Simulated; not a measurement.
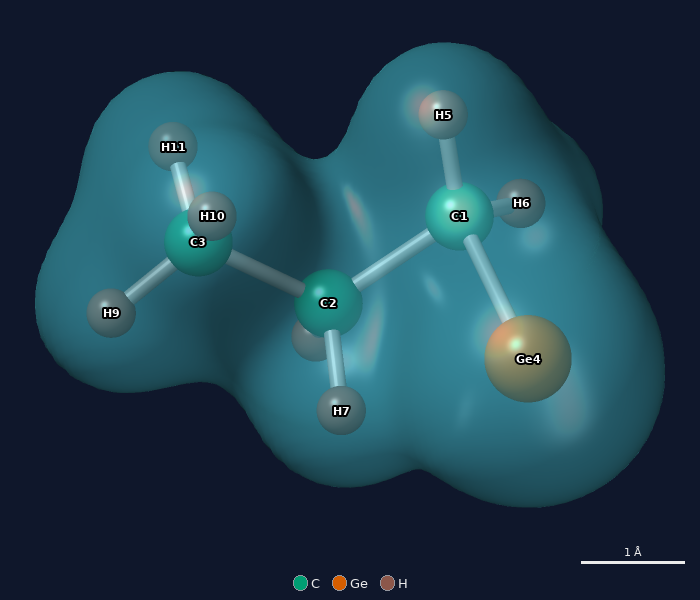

C3H7Ge (charge +1). Isosurface of the electron density at 0.1 e/Å³ (cyan), seen across its widest extent.

Geometry: B3LYP-D3(BJ)/def2-SVP.

Computed with isolated molecule in a Gaussian basis; Kohn-Sham density functional theory, functional PBE0.

The calculation's input:

```
crystal:
  periodic: [false, false, false]
  atoms:
    - symbol: C
      position_ang: [-2.296884, -0.438245, -0.799693]
    - symbol: C
      position_ang: [-1.000579, 0.393599, -0.753664]
    - symbol: C
      position_ang: [-0.053445, 0.068876, 0.397979]
    - symbol: Ge
      position_ang: [-3.257444, 1.199427, -0.375309]
    - symbol: H
      position_ang: [-2.359469, -1.237352, -0.043718]
    - symbol: H
      position_ang: [-2.547147, -0.858765, -1.787605]
    - symbol: H
      position_ang: [-1.235845, 1.530196, -0.650964]
    - symbol: H
      position_ang: [-0.510276, 0.404497, -1.740144]
    - symbol: H
      position_ang: [0.809992, 0.748351, 0.407974]
    - symbol: H
      position_ang: [-0.556538, 0.133286, 1.375841]
    - symbol: H
      position_ang: [0.313145, -0.962515, 0.279330]
basis:
  gaussian:
    orbitals: def2-TZVPD
total_charge: 1
hamiltonian:
  xc: {name: PBE0}
output: {forces: true, orbitals: {seedname: orbitals}}
```

Launched as:

```sh
dft run input.yaml --threads 2 --pin off --max-ram 4350MiB --events-out events.jsonl --progress --plain --runs-dir runs
```

How is the density connected at this value?

At this value the surface is in one piece. It bridges the sampled C–C (1.53 Å), C–Ge (1.95 Å) and C–H (1.10 Å) contacts, where the density stays above the isovalue. On the grid the lowest density along these lines, outside the cores, is 1.6 e/Å³ (C–C, 1.53 Å), 0.88 e/Å³ (C–Ge, 1.95 Å) and 1.9 e/Å³ (C–H, 1.10 Å).

Timing: the run behind this (11 atoms in its input) took 8.4 s on 2 threads of Arm Neoverse V1. The host was shared, so the time is rough. The program was a development build.
